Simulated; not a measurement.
# C2H6FGa (SMILES [CH3][Ga]([CH3])[F]): what the fields show

Input

```
crystal:
  periodic: [false, false, false]
  atoms:
    - symbol: C
      position_ang: [-1.473399, -1.043890, 1.433224]
    - symbol: C
      position_ang: [1.795019, 0.264854, 0.557174]
    - symbol: F
      position_ang: [1.191842, -2.653491, 1.460725]
    - symbol: Ga
      position_ang: [0.459081, -1.044559, 1.129376]
    - symbol: H
      position_ang: [-1.691267, -1.459632, 2.424364]
    - symbol: H
      position_ang: [-1.957533, -1.694197, 0.693396]
    - symbol: H
      position_ang: [2.414871, -0.163222, -0.239690]
    - symbol: H
      position_ang: [2.460069, 0.496308, 1.399201]
    - symbol: H
      position_ang: [1.345426, 1.197953, 0.201377]
    - symbol: H
      position_ang: [-1.911818, -0.043075, 1.359361]
basis:
  gaussian:
    orbitals: def2-TZVPD
hamiltonian:
  xc: {name: PBE0}
output:
  forces: true
  orbitals: {seedname: orbitals}
```

Launched as:

```sh
dft run input.yaml --threads 2 --pin off --max-ram 4350MiB --events-out events.jsonl --progress --plain --runs-dir runs
```

Geometry: PBE0-D3(BJ)/pcseg-1.

Level of theory: isolated molecule in a Gaussian basis; Kohn-Sham density functional theory, functional PBE0.

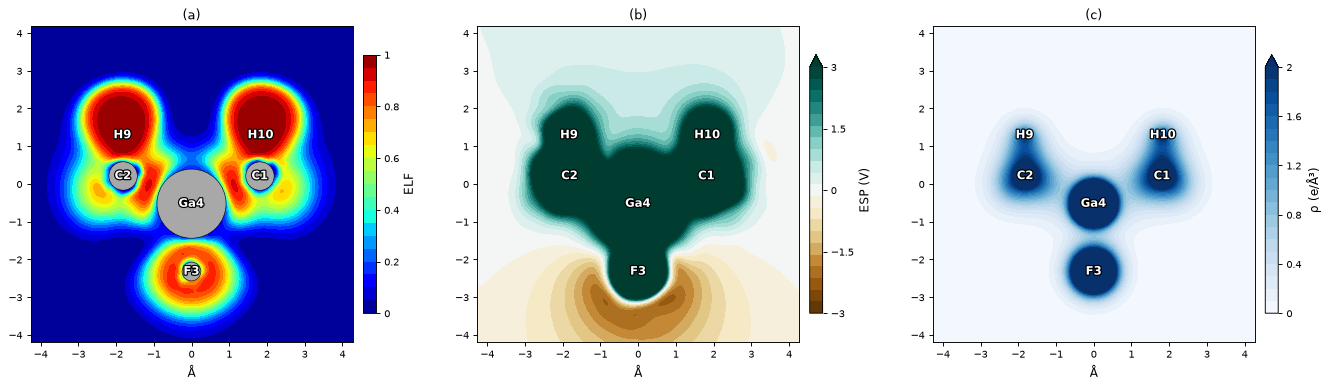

Figure 1. (a) ELF; (b) electrostatic potential; (c) total electron density on the plane of atoms C1, Ga4 and C2. Grey discs cover the atomic cores in the ELF map.

Question: Interpret the plot.

Answer:
- The section cuts through C, F, Ga and H sites.
- Ga–F (1.80 Å): the density is about 0.8 e/Å³ at the midpoint; the ELF peaks at about 0.85 in the valence shell of F, 0.5 Å from its nucleus, and is about 0.20 at the midpoint.
- C–Ga (1.96 Å): the density is about 0.8 e/Å³ at the midpoint; the ELF peaks at about 0.90 in the valence shell of C, 0.7 Å from its nucleus, and is about 0.55 at the midpoint.
- C–H (1.10 Å): ρ is about 1.9 e/Å³ halfway; the ELF climbs to about 1 towards the hydrogen, as it does in any bond to H (an ordinary covalent bond to hydrogen).
- The ELF also peaks beside F3, away from the bonds: lone-pair regions.
- In this plane, outside the dense part of the molecule, the potential is most negative (−2.3 V) near F3.

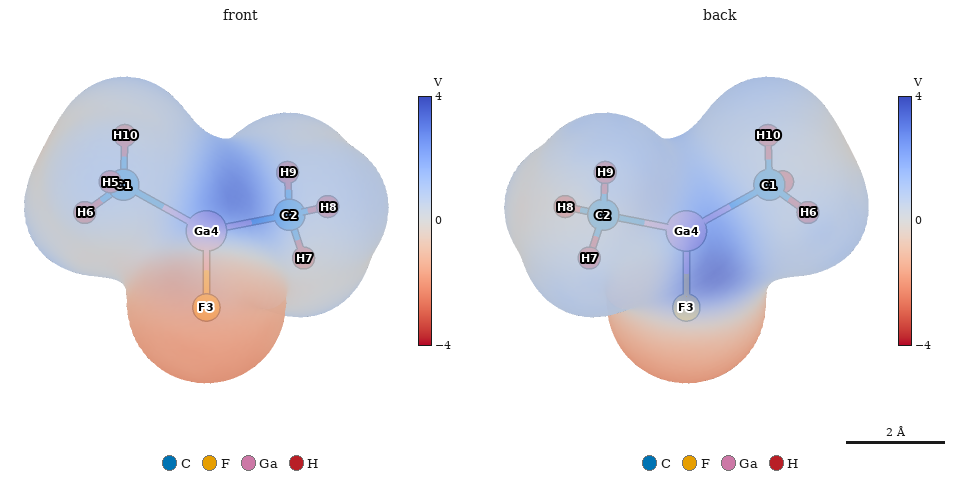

Figure 2. The electrostatic potential painted on the density surface at 0.002 e/bohr³, seen from the front and from behind; red is negative and blue positive.

Question: Where is the surface potential most negative and most positive?

Answer: The most negative region (about −1.9 V) lies over F3, the most positive (about +3.0 V) over Ga4.

Question: How polar is the molecule by this calculation?

Answer: Its dipole moment is 3.00 D.

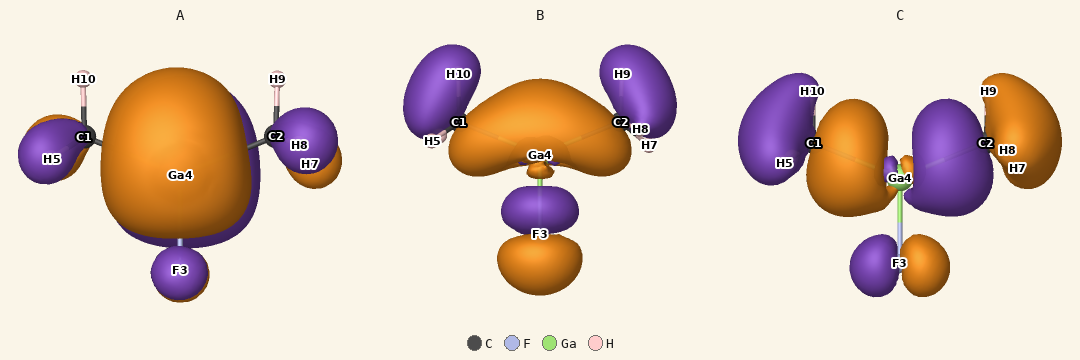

Figure 3. Three frontier orbitals at ±0.08 Å⁻³ᐟ² (orange and purple are the two phases), in no order.

Question: Order the three orbitals by energy and name them.

Answer: B is the HOMO−1 (−9.67 eV). It lies mainly on F3 (about 35 %), Ga4 (about 25 %), C2 (about 15 %) and C1 (about 15 %). C is the HOMO (−8.08 eV). Its weight (Hirshfeld) is mainly on C1 (about 25 %), C2 (about 25 %), Ga4 (about 20 %) and F3 (about 10 %). A is the LUMO (−0.69 eV). By Hirshfeld shares it lies mainly on Ga4 (about 70 %), C1 (about 5 %) and C2 (about 5 %).

Question: What is the HOMO–LUMO gap?

Answer: 7.39 eV between the orbital energies.

Run time: the run behind this (10 atoms in its input) took 13 s on 2 threads of Intel Xeon at 2.5 GHz (Skylake/Cascade Lake). The host was shared with other jobs. The program was a development build.
